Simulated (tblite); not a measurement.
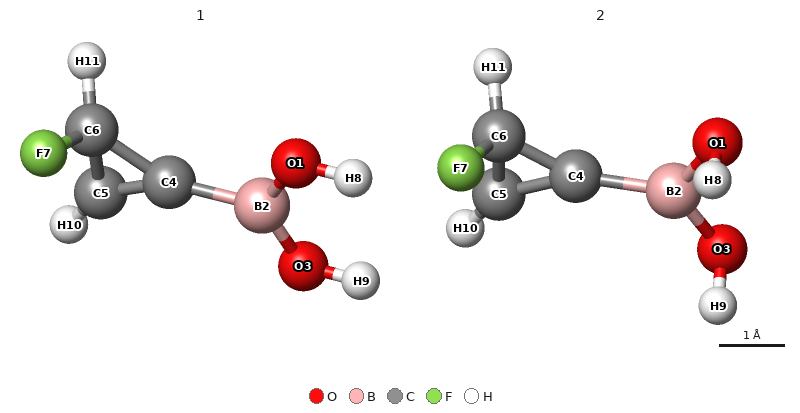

Two geometries of C3H4BFO2, drawn at one scale. One is the start of a relaxation, the other its converged end. Style: ball-and-stick. Shown from a free direction.

These are results of tblite 0.8.0, GFN2-xTB geometry optimisation, gas phase, not measurements. 

Q: Which one is relaxed?

A: Structure 1 is the relaxed one. After 52 geometry steps the energy has fallen by 2.292 eV. The atom that moves furthest after the best rigid fit is H9 (0.77 Å). Largest moves by element: H 0.77 Å, O 0.48 Å, F 0.36 Å, B 0.32 Å, C 0.15 Å. Some distances before and after: C4–C5 1.440 → 1.317 Å, C4–C6 1.389 → 1.492 Å, B2–O3 1.457 → 1.354 Å, C5–C6 1.392 → 1.470 Å. Among the angles between lasting bonds that change: B2–O1–H8 104.4° → 118.1°, B2–O3–H9 104.0° → 117.5°, F7–C6–H11 121.0° → 108.3°. Among other motions, torsion angles change about B2–O3 by about 90°, O1–B2 by about 90°.

Run time: the GFN2-xTB geometry optimisation behind this (11 atoms in its input) took 0.38 s (wall time) on one thread of Arm Neoverse N1, with a peak memory of 0.18 GiB. The host was shared, so the time is rough.
